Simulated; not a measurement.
# Molecular dynamics, with input and output: HfNH5O3 (part 1 of 2)

HfNH5O3, computed with RKS CAM-B3LYP-D4/def2-SVP.

It belongs to a series of runs on one base structure; here: dynamics from the last frame of an earlier run. Figures and captions count atoms from 1; the log counts them from 0 in places.

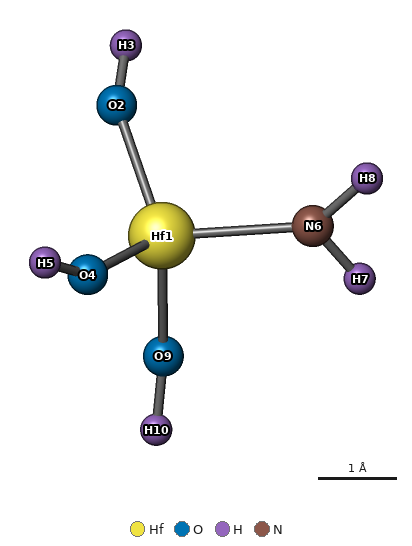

**Figure 1.** The input geometry (ball-and-stick view, seen at a tilt; atoms are numbered from 1 in the order of the input). Sticks mark near contacts. Bond lengths as drawn: Hf–N 2.03 Å, Hf–O 1.92 to 1.94 Å, H–N 1.01 to 1.06 Å and H–O 0.94 to 0.98 Å.

### Input file
```yaml
crystal:
  periodic: [false, false, false]
  atoms:
    - { symbol: Hf, position_ang: [-0.14813, -0.127726, 0.09544] }
    - { symbol: O, position_ang: [-0.130637, 0.103399, 2.024697] }
    - { symbol: H, position_ang: [-0.499611, 0.390851, 2.84241] }
    - { symbol: O, position_ang: [1.603729, -0.339281, -0.669265] }
    - { symbol: H, position_ang: [2.559068, -0.272944, -0.680415] }
    - { symbol: "N", position_ang: [-0.986801, 1.498647, -0.771917] }
    - { symbol: H, position_ang: [-1.797304, 1.314069, -1.353565] }
    - { symbol: H, position_ang: [-0.96825, 2.558406, -0.765941] }
    - { symbol: O, position_ang: [-1.221599, -1.526556, -0.665479] }
    - { symbol: H, position_ang: [-1.451371, -2.236856, -1.304057] }
basis:
  gaussian: { orbitals: def2-SVP }
hamiltonian:
  xc: cam_b3lyp
  dispersion: d4
md:
  timestep: 0.5
  n_steps: 150
  ensemble: nvt_langevin
  temperature: 50.0
  initial_velocities: maxwell_boltzmann
  seed: 412026
  friction: 0.05
```

Machine: 4 threads of Intel Xeon (Sapphire Rapids), 16 GiB of memory available, shared host.

Launched with:
```bash
dft run input.yaml --threads 4 --pin off --max-ram 5120MiB --backend cpu --events-out ev --progress --plain --runs-dir out
```

### What the program printed
```
Engine: dft, x86_64-unknown-linux-gnu
Functional definition: CAM-B3LYP
  parameter alpha = 0.19
  parameter beta = 0.46
  parameter omega = 0.33/bohr
  parameter ac = 0.81
  exchange = (1 - alpha - beta)*b88_x + beta*b88_x_sr(omega) + alpha*exact_x + beta*exact_x_lr(omega)
  correlation = (1 - ac)*vwn5_c + ac*lyp_c
1192 factors; integrals over basis functions are off by at most 4.0e-4 eV
363 factors; integrals over basis functions are off by at most 4.4e-6 eV
mean field evaluation 1: about -8997.9809 eV, gradient 9.9e1 eV
mean field evaluation 2: about -8979.4284 eV, gradient 1.4e2 eV
mean field evaluation 4: about -9015.6201 eV, gradient 3.9e0 eV
mean field evaluation 8: about -9015.6823 eV, gradient 1.6e-1 eV
mean field evaluation 16: about -9015.6824 eV, gradient 5.0e-5 eV
mean field -9015.68239677 eV, -331.3202170321 hartree, gradient 5.0e-5 eV, S^2 0.000000; 0 other end points of the search recorded, 0 dependent functions left out
the calculation of the forces begins
reference -9015.68256389 eV, -331.3202231739 hartree; 24, 24 occupied and 89, 89 virtual orbitals, 1192 factors
md step     0: t =     0.00 fs  T =    45.0 K  F+E_penalty+E_count = -9015.83354948 eV  E_kin = 0.058167 eV  (28 SCF iters)
these checks for a lower state are left out or cut short: starts, cluster_reference, orbital_swaps, neighbouring_geometries, increment
1192 factors; integrals over basis functions are off by at most 4.0e-4 eV
363 factors; integrals over basis functions are off by at most 4.4e-6 eV
mean field -9015.67890299 eV, -331.3200886383 hartree, gradient 1.8e-5 eV, S^2 0.000000; 0 other end points of the search recorded, 0 dependent functions left out
the calculation of the forces begins
reference -9015.67907014 eV, -331.3200947810 hartree; 24, 24 occupied and 89, 89 virtual orbitals, 1192 factors
md step     1: t =     0.50 fs  T =    41.7 K  F+E_penalty+E_count = -9015.82999518 eV  E_kin = 0.053853 eV  (34 SCF iters)
[... from here on the SCF iterations and repeated set-up lines of each step are left out, up to the last step ...]
md step     2: t =     1.00 fs  T =    42.4 K  F+E_penalty+E_count = -9015.83480019 eV  E_kin = 0.054778 eV  (34 SCF iters)
md step     3: t =     1.50 fs  T =    57.2 K  F+E_penalty+E_count = -9015.84924849 eV  E_kin = 0.073970 eV  (34 SCF iters)
md step     4: t =     2.00 fs  T =    78.1 K  F+E_penalty+E_count = -9015.87180675 eV  E_kin = 0.100909 eV  (34 SCF iters)
md step     5: t =     2.50 fs  T =    96.9 K  F+E_penalty+E_count = -9015.89519307 eV  E_kin = 0.125292 eV  (34 SCF iters)
md step     6: t =     3.00 fs  T =   103.5 K  F+E_penalty+E_count = -9015.90971613 eV  E_kin = 0.133749 eV  (34 SCF iters)
md step     7: t =     3.50 fs  T =    98.5 K  F+E_penalty+E_count = -9015.91074171 eV  E_kin = 0.127295 eV  (34 SCF iters)
md step     8: t =     4.00 fs  T =    86.2 K  F+E_penalty+E_count = -9015.90192290 eV  E_kin = 0.111406 eV  (34 SCF iters)
md step     9: t =     4.50 fs  T =    68.6 K  F+E_penalty+E_count = -9015.89247263 eV  E_kin = 0.088644 eV  (34 SCF iters)
md step    10: t =     5.00 fs  T =    74.7 K  F+E_penalty+E_count = -9015.89100552 eV  E_kin = 0.096579 eV  (34 SCF iters)
md step    11: t =     5.50 fs  T =    86.6 K  F+E_penalty+E_count = -9015.90028604 eV  E_kin = 0.111998 eV  (34 SCF iters)
md step    12: t =     6.00 fs  T =   100.2 K  F+E_penalty+E_count = -9015.91562505 eV  E_kin = 0.129558 eV  (34 SCF iters)
md step    13: t =     6.50 fs  T =   107.4 K  F+E_penalty+E_count = -9015.92931959 eV  E_kin = 0.138867 eV  (34 SCF iters)
md step    14: t =     7.00 fs  T =   114.2 K  F+E_penalty+E_count = -9015.93796612 eV  E_kin = 0.147573 eV  (33 SCF iters)
md step    15: t =     7.50 fs  T =   104.1 K  F+E_penalty+E_count = -9015.94062673 eV  E_kin = 0.134579 eV  (34 SCF iters)
md step    16: t =     8.00 fs  T =    91.4 K  F+E_penalty+E_count = -9015.93800016 eV  E_kin = 0.118098 eV  (29 SCF iters)
md step    17: t =     8.50 fs  T =    80.5 K  F+E_penalty+E_count = -9015.93450767 eV  E_kin = 0.104098 eV  (33 SCF iters)
md step    18: t =     9.00 fs  T =    78.9 K  F+E_penalty+E_count = -9015.93363213 eV  E_kin = 0.102041 eV  (32 SCF iters)
md step    19: t =     9.50 fs  T =    80.5 K  F+E_penalty+E_count = -9015.93484253 eV  E_kin = 0.104052 eV  (33 SCF iters)
md step    20: t =    10.00 fs  T =    75.9 K  F+E_penalty+E_count = -9015.93712978 eV  E_kin = 0.098151 eV  (34 SCF iters)
md step    21: t =    10.50 fs  T =    71.5 K  F+E_penalty+E_count = -9015.94301571 eV  E_kin = 0.092402 eV  (34 SCF iters)
md step    22: t =    11.00 fs  T =    74.2 K  F+E_penalty+E_count = -9015.95215242 eV  E_kin = 0.095895 eV  (34 SCF iters)
md step    23: t =    11.50 fs  T =    73.2 K  F+E_penalty+E_count = -9015.96066037 eV  E_kin = 0.094615 eV  (34 SCF iters)
md step    24: t =    12.00 fs  T =    76.2 K  F+E_penalty+E_count = -9015.96539573 eV  E_kin = 0.098498 eV  (33 SCF iters)
md step    25: t =    12.50 fs  T =    78.1 K  F+E_penalty+E_count = -9015.96669500 eV  E_kin = 0.100991 eV  (34 SCF iters)
md step    26: t =    13.00 fs  T =    76.3 K  F+E_penalty+E_count = -9015.96567878 eV  E_kin = 0.098609 eV  (34 SCF iters)
md step    27: t =    13.50 fs  T =    74.0 K  F+E_penalty+E_count = -9015.96393342 eV  E_kin = 0.095702 eV  (34 SCF iters)
md step    28: t =    14.00 fs  T =    72.9 K  F+E_penalty+E_count = -9015.96338951 eV  E_kin = 0.094197 eV  (33 SCF iters)
md step    29: t =    14.50 fs  T =    72.3 K  F+E_penalty+E_count = -9015.96558854 eV  E_kin = 0.093413 eV  (34 SCF iters)
md step    30: t =    15.00 fs  T =    68.8 K  F+E_penalty+E_count = -9015.96951901 eV  E_kin = 0.088913 eV  (34 SCF iters)
md step    31: t =    15.50 fs  T =    79.8 K  F+E_penalty+E_count = -9015.97439942 eV  E_kin = 0.103121 eV  (34 SCF iters)
md step    32: t =    16.00 fs  T =    77.6 K  F+E_penalty+E_count = -9015.97836195 eV  E_kin = 0.100349 eV  (33 SCF iters)
md step    33: t =    16.50 fs  T =    79.4 K  F+E_penalty+E_count = -9015.98079325 eV  E_kin = 0.102650 eV  (33 SCF iters)
md step    34: t =    17.00 fs  T =    78.9 K  F+E_penalty+E_count = -9015.98237051 eV  E_kin = 0.102030 eV  (29 SCF iters)
md step    35: t =    17.50 fs  T =    79.9 K  F+E_penalty+E_count = -9015.98300155 eV  E_kin = 0.103330 eV  (33 SCF iters)
md step    36: t =    18.00 fs  T =    75.8 K  F+E_penalty+E_count = -9015.98109557 eV  E_kin = 0.097943 eV  (34 SCF iters)
md step    37: t =    18.50 fs  T =    73.3 K  F+E_penalty+E_count = -9015.97661303 eV  E_kin = 0.094703 eV  (34 SCF iters)
md step    38: t =    19.00 fs  T =    68.7 K  F+E_penalty+E_count = -9015.97267431 eV  E_kin = 0.088851 eV  (34 SCF iters)
md step    39: t =    19.50 fs  T =    64.3 K  F+E_penalty+E_count = -9015.97299317 eV  E_kin = 0.083099 eV  (34 SCF iters)
md step    40: t =    20.00 fs  T =    69.8 K  F+E_penalty+E_count = -9015.97807032 eV  E_kin = 0.090238 eV  (34 SCF iters)
md step    41: t =    20.50 fs  T =    76.1 K  F+E_penalty+E_count = -9015.98538487 eV  E_kin = 0.098308 eV  (33 SCF iters)
md step    42: t =    21.00 fs  T =    68.0 K  F+E_penalty+E_count = -9015.99146353 eV  E_kin = 0.087907 eV  (32 SCF iters)
md step    43: t =    21.50 fs  T =    63.9 K  F+E_penalty+E_count = -9015.99380238 eV  E_kin = 0.082650 eV  (33 SCF iters)
md step    44: t =    22.00 fs  T =    64.9 K  F+E_penalty+E_count = -9015.99348384 eV  E_kin = 0.083874 eV  (33 SCF iters)
md step    45: t =    22.50 fs  T =    53.0 K  F+E_penalty+E_count = -9015.99273789 eV  E_kin = 0.068563 eV  (34 SCF iters)
md step    46: t =    23.00 fs  T =    51.8 K  F+E_penalty+E_count = -9015.99408181 eV  E_kin = 0.067017 eV  (34 SCF iters)
md step    47: t =    23.50 fs  T =    55.2 K  F+E_penalty+E_count = -9015.99737731 eV  E_kin = 0.071341 eV  (34 SCF iters)
md step    48: t =    24.00 fs  T =    63.8 K  F+E_penalty+E_count = -9016.00082101 eV  E_kin = 0.082438 eV  (34 SCF iters)
md step    49: t =    24.50 fs  T =    64.4 K  F+E_penalty+E_count = -9016.00295533 eV  E_kin = 0.083296 eV  (33 SCF iters)
md step    50: t =    25.00 fs  T =    60.9 K  F+E_penalty+E_count = -9016.00273530 eV  E_kin = 0.078704 eV  (34 SCF iters)
md step    51: t =    25.50 fs  T =    57.8 K  F+E_penalty+E_count = -9016.00084522 eV  E_kin = 0.074732 eV  (34 SCF iters)
md step    52: t =    26.00 fs  T =    57.9 K  F+E_penalty+E_count = -9015.99816193 eV  E_kin = 0.074897 eV  (29 SCF iters)
md step    53: t =    26.50 fs  T =    56.3 K  F+E_penalty+E_count = -9015.99539411 eV  E_kin = 0.072828 eV  (33 SCF iters)
md step    54: t =    27.00 fs  T =    55.0 K  F+E_penalty+E_count = -9015.99491197 eV  E_kin = 0.071142 eV  (34 SCF iters)
md step    55: t =    27.50 fs  T =    49.9 K  F+E_penalty+E_count = -9015.99742639 eV  E_kin = 0.064549 eV  (34 SCF iters)
md step    56: t =    28.00 fs  T =    57.1 K  F+E_penalty+E_count = -9016.00216405 eV  E_kin = 0.073837 eV  (34 SCF iters)
md step    57: t =    28.50 fs  T =    55.0 K  F+E_penalty+E_count = -9016.00785240 eV  E_kin = 0.071131 eV  (34 SCF iters)
md step    58: t =    29.00 fs  T =    54.1 K  F+E_penalty+E_count = -9016.01199302 eV  E_kin = 0.069928 eV  (34 SCF iters)
md step    59: t =    29.50 fs  T =    54.7 K  F+E_penalty+E_count = -9016.01238254 eV  E_kin = 0.070690 eV  (34 SCF iters)
md step    60: t =    30.00 fs  T =    50.1 K  F+E_penalty+E_count = -9016.00937162 eV  E_kin = 0.064715 eV  (34 SCF iters)
md step    61: t =    30.50 fs  T =    41.4 K  F+E_penalty+E_count = -9016.00615417 eV  E_kin = 0.053504 eV  (34 SCF iters)
md step    62: t =    31.00 fs  T =    33.9 K  F+E_penalty+E_count = -9016.00527793 eV  E_kin = 0.043849 eV  (34 SCF iters)
md step    63: t =    31.50 fs  T =    41.3 K  F+E_penalty+E_count = -9016.00720319 eV  E_kin = 0.053427 eV  (34 SCF iters)
md step    64: t =    32.00 fs  T =    43.0 K  F+E_penalty+E_count = -9016.01177539 eV  E_kin = 0.055598 eV  (34 SCF iters)
md step    65: t =    32.50 fs  T =    51.9 K  F+E_penalty+E_count = -9016.01765060 eV  E_kin = 0.067111 eV  (33 SCF iters)
md step    66: t =    33.00 fs  T =    55.5 K  F+E_penalty+E_count = -9016.02237473 eV  E_kin = 0.071688 eV  (33 SCF iters)
md step    67: t =    33.50 fs  T =    60.0 K  F+E_penalty+E_count = -9016.02446405 eV  E_kin = 0.077588 eV  (34 SCF iters)
md step    68: t =    34.00 fs  T =    55.1 K  F+E_penalty+E_count = -9016.02375297 eV  E_kin = 0.071182 eV  (33 SCF iters)
md step    69: t =    34.50 fs  T =    51.7 K  F+E_penalty+E_count = -9016.02125165 eV  E_kin = 0.066861 eV  (34 SCF iters)
md step    70: t =    35.00 fs  T =    49.2 K  F+E_penalty+E_count = -9016.01814221 eV  E_kin = 0.063587 eV  (30 SCF iters)
md step    71: t =    35.50 fs  T =    40.3 K  F+E_penalty+E_count = -9016.01642850 eV  E_kin = 0.052078 eV  (34 SCF iters)
md step    72: t =    36.00 fs  T =    43.4 K  F+E_penalty+E_count = -9016.01737412 eV  E_kin = 0.056162 eV  (34 SCF iters)
md step    73: t =    36.50 fs  T =    44.2 K  F+E_penalty+E_count = -9016.01990226 eV  E_kin = 0.057137 eV  (34 SCF iters)
md step    74: t =    37.00 fs  T =    48.6 K  F+E_penalty+E_count = -9016.02228053 eV  E_kin = 0.062763 eV  (33 SCF iters)
md step    75: t =    37.50 fs  T =    50.6 K  F+E_penalty+E_count = -9016.02391553 eV  E_kin = 0.065469 eV  (34 SCF iters)
md step    76: t =    38.00 fs  T =    56.0 K  F+E_penalty+E_count = -9016.02473317 eV  E_kin = 0.072390 eV  (34 SCF iters)
md step    77: t =    38.50 fs  T =    53.8 K  F+E_penalty+E_count = -9016.02500962 eV  E_kin = 0.069573 eV  (34 SCF iters)
md step    78: t =    39.00 fs  T =    51.6 K  F+E_penalty+E_count = -9016.02502400 eV  E_kin = 0.066750 eV  (34 SCF iters)
md step    79: t =    39.50 fs  T =    47.8 K  F+E_penalty+E_count = -9016.02385471 eV  E_kin = 0.061838 eV  (34 SCF iters)
md step    80: t =    40.00 fs  T =    44.8 K  F+E_penalty+E_count = -9016.02133513 eV  E_kin = 0.057868 eV  (34 SCF iters)
md step    81: t =    40.50 fs  T =    44.2 K  F+E_penalty+E_count = -9016.01978093 eV  E_kin = 0.057089 eV  (34 SCF iters)
md step    82: t =    41.00 fs  T =    39.3 K  F+E_penalty+E_count = -9016.02013357 eV  E_kin = 0.050813 eV  (34 SCF iters)
md step    83: t =    41.50 fs  T =    41.5 K  F+E_penalty+E_count = -9016.02189548 eV  E_kin = 0.053694 eV  (34 SCF iters)
md step    84: t =    42.00 fs  T =    40.7 K  F+E_penalty+E_count = -9016.02542143 eV  E_kin = 0.052594 eV  (34 SCF iters)
md step    85: t =    42.50 fs  T =    37.6 K  F+E_penalty+E_count = -9016.02992413 eV  E_kin = 0.048623 eV  (33 SCF iters)
md step    86: t =    43.00 fs  T =    39.5 K  F+E_penalty+E_count = -9016.03343494 eV  E_kin = 0.051107 eV  (34 SCF iters)
md step    87: t =    43.50 fs  T =    42.4 K  F+E_penalty+E_count = -9016.03473119 eV  E_kin = 0.054772 eV  (33 SCF iters)
md step    88: t =    44.00 fs  T =    46.4 K  F+E_penalty+E_count = -9016.03290839 eV  E_kin = 0.059978 eV  (30 SCF iters)
md step    89: t =    44.50 fs  T =    40.8 K  F+E_penalty+E_count = -9016.02883027 eV  E_kin = 0.052754 eV  (33 SCF iters)
md step    90: t =    45.00 fs  T =    37.1 K  F+E_penalty+E_count = -9016.02445087 eV  E_kin = 0.047969 eV  (31 SCF iters)
md step    91: t =    45.50 fs  T =    38.2 K  F+E_penalty+E_count = -9016.02201958 eV  E_kin = 0.049383 eV  (33 SCF iters)
md step    92: t =    46.00 fs  T =    47.9 K  F+E_penalty+E_count = -9016.02279330 eV  E_kin = 0.061881 eV  (31 SCF iters)
md step    93: t =    46.50 fs  T =    51.4 K  F+E_penalty+E_count = -9016.02576558 eV  E_kin = 0.066377 eV  (31 SCF iters)
md step    94: t =    47.00 fs  T =    54.1 K  F+E_penalty+E_count = -9016.02900150 eV  E_kin = 0.069973 eV  (33 SCF iters)
md step    95: t =    47.50 fs  T =    56.7 K  F+E_penalty+E_count = -9016.03182365 eV  E_kin = 0.073296 eV  (33 SCF iters)
md step    96: t =    48.00 fs  T =    61.0 K  F+E_penalty+E_count = -9016.03475200 eV  E_kin = 0.078803 eV  (34 SCF iters)
md step    97: t =    48.50 fs  T =    54.0 K  F+E_penalty+E_count = -9016.03612662 eV  E_kin = 0.069764 eV  (34 SCF iters)
md step    98: t =    49.00 fs  T =    52.6 K  F+E_penalty+E_count = -9016.03585859 eV  E_kin = 0.067962 eV  (34 SCF iters)
md step    99: t =    49.50 fs  T =    54.1 K  F+E_penalty+E_count = -9016.03520989 eV  E_kin = 0.069953 eV  (33 SCF iters)
md step   100: t =    50.00 fs  T =    54.5 K  F+E_penalty+E_count = -9016.03474119 eV  E_kin = 0.070398 eV  (33 SCF iters)
md step   101: t =    50.50 fs  T =    50.1 K  F+E_penalty+E_count = -9016.03505184 eV  E_kin = 0.064726 eV  (34 SCF iters)
md step   102: t =    51.00 fs  T =    49.7 K  F+E_penalty+E_count = -9016.03567088 eV  E_kin = 0.064207 eV  (34 SCF iters)
md step   103: t =    51.50 fs  T =    42.8 K  F+E_penalty+E_count = -9016.03591371 eV  E_kin = 0.055277 eV  (34 SCF iters)
md step   104: t =    52.00 fs  T =    48.0 K  F+E_penalty+E_count = -9016.03520118 eV  E_kin = 0.062007 eV  (34 SCF iters)
md step   105: t =    52.50 fs  T =    45.0 K  F+E_penalty+E_count = -9016.03335387 eV  E_kin = 0.058204 eV  (34 SCF iters)
md step   106: t =    53.00 fs  T =    51.7 K  F+E_penalty+E_count = -9016.03231893 eV  E_kin = 0.066848 eV  (34 SCF iters)
md step   107: t =    53.50 fs  T =    47.4 K  F+E_penalty+E_count = -9016.03305065 eV  E_kin = 0.061287 eV  (29 SCF iters)
md step   108: t =    54.00 fs  T =    49.5 K  F+E_penalty+E_count = -9016.03489001 eV  E_kin = 0.064016 eV  (34 SCF iters)
md step   109: t =    54.50 fs  T =    43.4 K  F+E_penalty+E_count = -9016.03692450 eV  E_kin = 0.056134 eV  (34 SCF iters)
md step   110: t =    55.00 fs  T =    46.9 K  F+E_penalty+E_count = -9016.03839626 eV  E_kin = 0.060685 eV  (34 SCF iters)
md step   111: t =    55.50 fs  T =    51.4 K  F+E_penalty+E_count = -9016.03830250 eV  E_kin = 0.066381 eV  (34 SCF iters)
md step   112: t =    56.00 fs  T =    51.2 K  F+E_penalty+E_count = -9016.03610068 eV  E_kin = 0.066157 eV  (34 SCF iters)
md step   113: t =    56.50 fs  T =    42.5 K  F+E_penalty+E_count = -9016.03267688 eV  E_kin = 0.054987 eV  (34 SCF iters)
md step   114: t =    57.00 fs  T =    43.5 K  F+E_penalty+E_count = -9016.03024161 eV  E_kin = 0.056171 eV  (34 SCF iters)
md step   115: t =    57.50 fs  T =    39.0 K  F+E_penalty+E_count = -9016.03009186 eV  E_kin = 0.050409 eV  (34 SCF iters)
md step   116: t =    58.00 fs  T =    39.2 K  F+E_penalty+E_count = -9016.03239640 eV  E_kin = 0.050729 eV  (34 SCF iters)
md step   117: t =    58.50 fs  T =    40.8 K  F+E_penalty+E_count = -9016.03634005 eV  E_kin = 0.052691 eV  (34 SCF iters)
md step   118: t =    59.00 fs  T =    45.3 K  F+E_penalty+E_count = -9016.04063271 eV  E_kin = 0.058590 eV  (34 SCF iters)
md step   119: t =    59.50 fs  T =    48.6 K  F+E_penalty+E_count = -9016.04354082 eV  E_kin = 0.062864 eV  (34 SCF iters)
md step   120: t =    60.00 fs  T =    43.3 K  F+E_penalty+E_count = -9016.04412287 eV  E_kin = 0.055988 eV  (34 SCF iters)
md step   121: t =    60.50 fs  T =    43.9 K  F+E_penalty+E_count = -9016.04297542 eV  E_kin = 0.056725 eV  (34 SCF iters)
md step   122: t =    61.00 fs  T =    42.6 K  F+E_penalty+E_count = -9016.04067827 eV  E_kin = 0.055034 eV  (34 SCF iters)
md step   123: t =    61.50 fs  T =    37.5 K  F+E_penalty+E_count = -9016.03863275 eV  E_kin = 0.048455 eV  (34 SCF iters)
md step   124: t =    62.00 fs  T =    32.0 K  F+E_penalty+E_count = -9016.03797206 eV  E_kin = 0.041318 eV  (34 SCF iters)
md step   125: t =    62.50 fs  T =    34.3 K  F+E_penalty+E_count = -9016.03962983 eV  E_kin = 0.044293 eV  (29 SCF iters)
md step   126: t =    63.00 fs  T =    40.8 K  F+E_penalty+E_count = -9016.04303451 eV  E_kin = 0.052763 eV  (34 SCF iters)
md step   127: t =    63.50 fs  T =    44.8 K  F+E_penalty+E_count = -9016.04612166 eV  E_kin = 0.057919 eV  (34 SCF iters)
md step   128: t =    64.00 fs  T =    54.5 K  F+E_penalty+E_count = -9016.04728735 eV  E_kin = 0.070491 eV  (33 SCF iters)
md step   129: t =    64.50 fs  T =    55.4 K  F+E_penalty+E_count = -9016.04503568 eV  E_kin = 0.071627 eV  (31 SCF iters)
md step   130: t =    65.00 fs  T =    55.6 K  F+E_penalty+E_count = -9016.04127458 eV  E_kin = 0.071858 eV  (31 SCF iters)
md step   131: t =    65.50 fs  T =    51.6 K  F+E_penalty+E_count = -9016.03780443 eV  E_kin = 0.066674 eV  (33 SCF iters)
md step   132: t =    66.00 fs  T =    44.4 K  F+E_penalty+E_count = -9016.03595292 eV  E_kin = 0.057336 eV  (33 SCF iters)
md step   133: t =    66.50 fs  T =    53.0 K  F+E_penalty+E_count = -9016.03730770 eV  E_kin = 0.068513 eV  (34 SCF iters)
md step   134: t =    67.00 fs  T =    60.6 K  F+E_penalty+E_count = -9016.04080453 eV  E_kin = 0.078324 eV  (34 SCF iters)
md step   135: t =    67.50 fs  T =    67.1 K  F+E_penalty+E_count = -9016.04490082 eV  E_kin = 0.086778 eV  (34 SCF iters)
md step   136: t =    68.00 fs  T =    63.3 K  F+E_penalty+E_count = -9016.04885271 eV  E_kin = 0.081811 eV  (34 SCF iters)
md step   137: t =    68.50 fs  T =    69.6 K  F+E_penalty+E_count = -9016.05133946 eV  E_kin = 0.089918 eV  (34 SCF iters)
md step   138: t =    69.00 fs  T =    67.8 K  F+E_penalty+E_count = -9016.05082381 eV  E_kin = 0.087646 eV  (33 SCF iters)
md step   139: t =    69.50 fs  T =    61.0 K  F+E_penalty+E_count = -9016.04779267 eV  E_kin = 0.078872 eV  (33 SCF iters)
md step   140: t =    70.00 fs  T =    51.7 K  F+E_penalty+E_count = -9016.04404475 eV  E_kin = 0.066764 eV  (34 SCF iters)
md step   141: t =    70.50 fs  T =    58.2 K  F+E_penalty+E_count = -9016.04263838 eV  E_kin = 0.075215 eV  (34 SCF iters)
md step   142: t =    71.00 fs  T =    73.1 K  F+E_penalty+E_count = -9016.04439691 eV  E_kin = 0.094486 eV  (33 SCF iters)
md step   143: t =    71.50 fs  T =    71.7 K  F+E_penalty+E_count = -9016.04745314 eV  E_kin = 0.092693 eV  (28 SCF iters)
md step   144: t =    72.00 fs  T =    69.5 K  F+E_penalty+E_count = -9016.04991053 eV  E_kin = 0.089883 eV  (34 SCF iters)
md step   145: t =    72.50 fs  T =    60.4 K  F+E_penalty+E_count = -9016.05047378 eV  E_kin = 0.078129 eV  (34 SCF iters)
md step   146: t =    73.00 fs  T =    59.0 K  F+E_penalty+E_count = -9016.04980259 eV  E_kin = 0.076285 eV  (34 SCF iters)
md step   147: t =    73.50 fs  T =    57.0 K  F+E_penalty+E_count = -9016.04850741 eV  E_kin = 0.073629 eV  (34 SCF iters)
md step   148: t =    74.00 fs  T =    53.3 K  F+E_penalty+E_count = -9016.04594359 eV  E_kin = 0.068905 eV  (34 SCF iters)
```

The CAM-B3LYP-D4/def2-SVP dynamics run behind this (10 atoms in its input) took 3.4 min of wall time on 4 threads of Intel Xeon Platinum 8488C (Sapphire Rapids). The machine was shared with other jobs. The program was a development build.
